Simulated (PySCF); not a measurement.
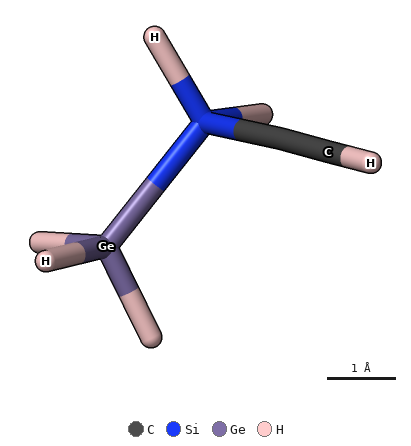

Figure 1. The structure (stick view, seen at a tilt). Sticks mark near contacts. Bond lengths as drawn: C–C 1.20 Å, C–H 1.05 Å, C–Si 1.85 Å, Ge–H 1.50 Å, Ge–Si 2.34 Å and H–Si 1.47 Å.

## C₂H₆GeSi: excited-state calculation

The run: excited-state calculation of C₂H₆GeSi, SMILES C#C[SiH2][GeH3]. Method and program: TDDFT PBE0/pcSseg-1, vertical, gas phase, core orbitals frozen in the response (PySCF 2.14.0).

The geometry comes from this level: GFN2-xTB. It belongs to a series of runs on one base structure; here: PBE0/pcSseg-1; 12 states.

**Input file**
```
{"job": {"kind": "uv", "xc": "PBE0", "basis": "pcSseg-1", "nstates": 12, "ntriplets": 2, "tda": false}, "charge": 0, "multiplicity": 1}
C      2.547758    -1.034423     0.102166
C      1.667188    -0.215276     0.109948
Si     0.270053     0.995807     0.116204
Ge    -1.733948    -0.176799    -0.159709
H      3.324689    -1.744699     0.096396
H      0.302496     1.708916     1.398656
H      0.493415     1.942390    -0.983018
H     -2.965127     0.684324    -0.174917
H     -1.855146    -0.965035    -1.430570
H     -2.042494    -1.190550     0.902316
```

The first line tells a small driver script what to run in PySCF; the rest is the geometry in Å.

Hardware: 1 CPU thread, shared host.

Launch command:
```bash
OMP_NUM_THREADS=1 python <driver script> task.json out
```

**Output**
```
coarse grid: 39024 points
cycle   1  E = -2445.4544703750  dE = -4.654e-01  |g| = 8.782e-01  |ddm| = 3.036e+00
cycle   2  E = -2445.4408488606  dE =  1.362e-02  |g| = 8.507e-01  |ddm| = 1.025e+00
cycle   3  E = -2445.5147544462  dE = -7.391e-02  |g| = 1.003e-01  |ddm| = 5.849e-01
cycle   4  E = -2445.5150394232  dE = -2.850e-04  |g| = 7.778e-02  |ddm| = 1.070e-01
cycle   5  E = -2445.5165818653  dE = -1.542e-03  |g| = 8.250e-03  |ddm| = 5.508e-02
cycle   6  E = -2445.5165973129  dE = -1.545e-05  |g| = 1.792e-03  |ddm| = 9.355e-03
cycle   7  E = -2445.5165980558  dE = -7.429e-07  |g| = 4.875e-04  |ddm| = 2.318e-03
final grid: 79616 points
cycle   8  E = -2445.5165817504  dE = -1.261e-08  |g| = 5.118e-04  |ddm| = 1.680e-03
cycle   9  E = -2445.5165817249  dE =  2.549e-08  |g| = 6.075e-04  |ddm| = 1.306e-03
cycle  10  E = -2445.5165818277  dE = -1.028e-07  |g| = 1.593e-04  |ddm| = 6.675e-04
cycle  11  E = -2445.5165818340  dE = -6.280e-09  |g| = 2.209e-05  |ddm| = 1.139e-04
cycle  12  E = -2445.5165818340  dE = -8.549e-11  |g| = 2.280e-06  |ddm| = 1.400e-05
```

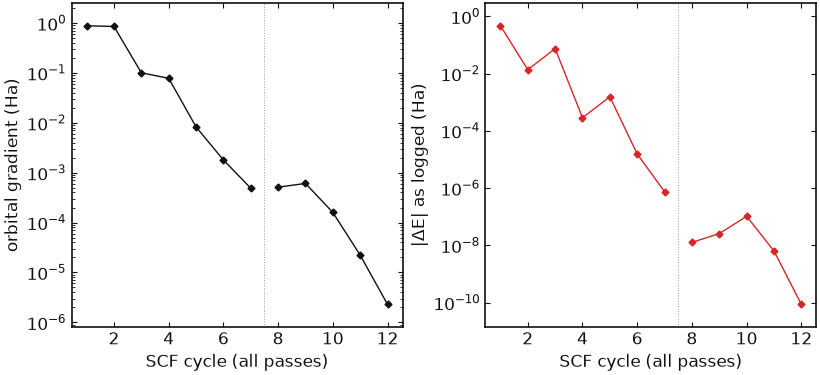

Figure 2. Convergence of the self-consistent field: orbital gradient and size of the energy change against the SCF cycle. The dotted line marks the change from a coarse to the final integration grid. The first 7 cycles use a coarse grid, the final grid takes over at cycle 8, and the field converges after 12 cycles in all.

```
converged SCF energy = -2445.5165818340

Static polarisability (au): isotropic 75.471, principal 58.361 71.151 96.902

Singlet excitations
state   eV       nm        f      main configurations
  1   6.0964    203.4   0.00102   H->L+1 0.51, H-1->L 0.37
  2   6.3296    195.9   0.03392   H->L 0.50, H-1->L+1 0.35
  3   6.3299    195.9   0.00504   H-1->L 0.54, H->L+1 0.33
  4   7.0984    174.7   0.01988   H->L+2 0.93
  5   7.3882    167.8   0.00002   H-1->L+2 0.97
  6   7.6551    162.0   0.01997   H->L+3 0.48, H-2->L+1 0.23, H->L+1 0.10
  7   7.6588    161.9   0.45025   H-1->L+1 0.34, H->L 0.29, H-2->L 0.20
  8   7.9954    155.1   0.00067   H-2->L+1 0.55, H->L+3 0.40
  9   8.0280    154.4   0.01557   H-2->L 0.38, H-1->L+3 0.31, H-2->L+2 0.14
 10   8.1340    152.4   0.00303   H-3->L 0.81
 11   8.2801    149.7   0.02964   H-3->L+1 0.36, H-2->L+2 0.34, H-4->L 0.10
 12   8.3481    148.5   0.00030   H-4->L+1 0.61, H-3->L+2 0.20

Triplet excitations (Tamm-Dancoff, eV): 4.9499 5.4385
```

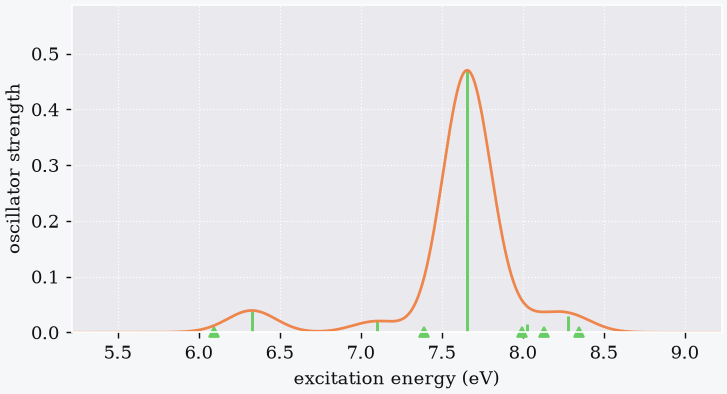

Figure 3. Computed excitations as sticks (degenerate states added up, dark ones marked on the axis), with a Gaussian envelope of 0.35 eV full width at half maximum, scaled to the tallest. Of the 12 states the lowest lies at 6.10 eV (f = 0.001); the strongest line is at 7.66 eV, or 162 nm (f = 0.470, summed over 2 states that lie within 0.004 eV).

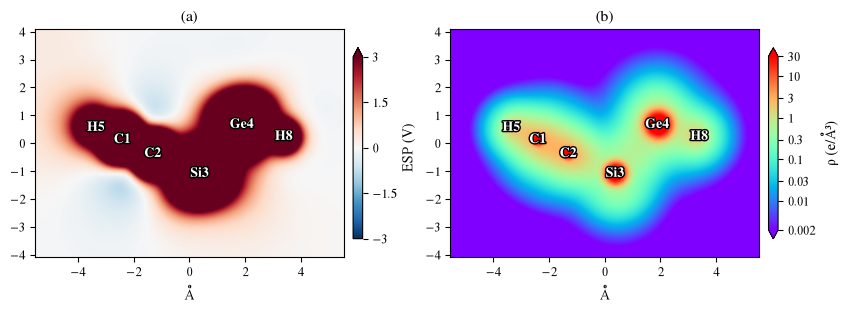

Figure 4. (a) electrostatic potential; (b) total electron density on the plane of atoms Si3, Ge4 and H8. The plane passes through C, Si, Ge and H nuclei. C–C (1.20 Å): ρ is about 2.8 e/Å³ halfway. C–Si (1.85 Å): ρ at the midpoint is about 0.92 e/Å³. Si–Ge (2.34 Å): ρ is about 0.64 e/Å³ halfway. C–H (1.05 Å): ρ is about 2.1 e/Å³ halfway.

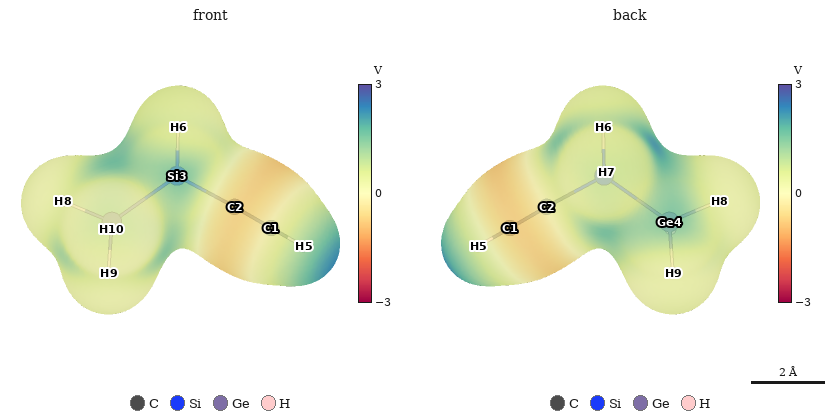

Figure 5. The molecular electrostatic potential painted on the density surface at 0.004 e/bohr³, seen at a tilt and from behind; the colour scale runs from red (negative) to blue (positive). A positive charge is drawn to the negative regions and a negative charge to the positive ones. Its dipole moment is 0.49 D.

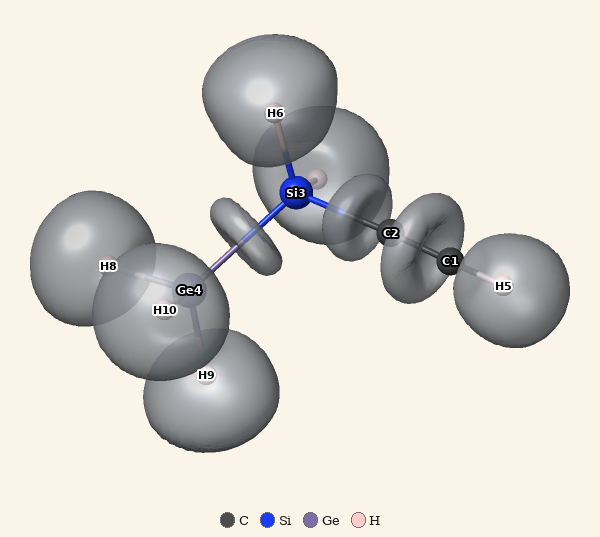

Figure 6. Isosurface of the electron localisation function at 0.8 (grey), seen at a tilt. Core shells and regions of very low density are left out. The ELF exceeds this value in one region between bonded C–C atoms (shared pairs), one region between bonded C–Si atoms (shared pairs), one region between bonded Ge–Si atoms (shared pairs) and six regions around hydrogen nuclei. Along the contacts the grid gives the following. C–C (1.20 Å): the ELF peaks at about 0.85 between the atoms (a multiple bond by its length, whose ELF region spreads away from the axis). C–Si (1.85 Å): the ELF peaks at about 0.95 between the atoms, which marks a shared electron pair.

**Summary**

```json
{"quantity": "outcome", "value": "converged"}
{"quantity": "total energy", "value": "−2445.516582 hartree"}
{"quantity": "HOMO", "value": "−8.07 eV"}
{"quantity": "LUMO", "value": "−0.25 eV"}
{"quantity": "dipole moment", "value": "0.49 D"}
{"quantity": "mean polarisability", "value": "75.47 a.u."}
{"quantity": "lowest singlet excitation", "value": "6.10 eV"}
{"quantity": "wall time", "value": "48 s"}
{"quantity": "peak memory", "value": "0.57 GiB"}
```

**Remarks**

Settings chosen away from the usual ones: PBE0/pcSseg-1; 12 states. Spin–orbit coupling is left out, which matters for the heavy atoms.
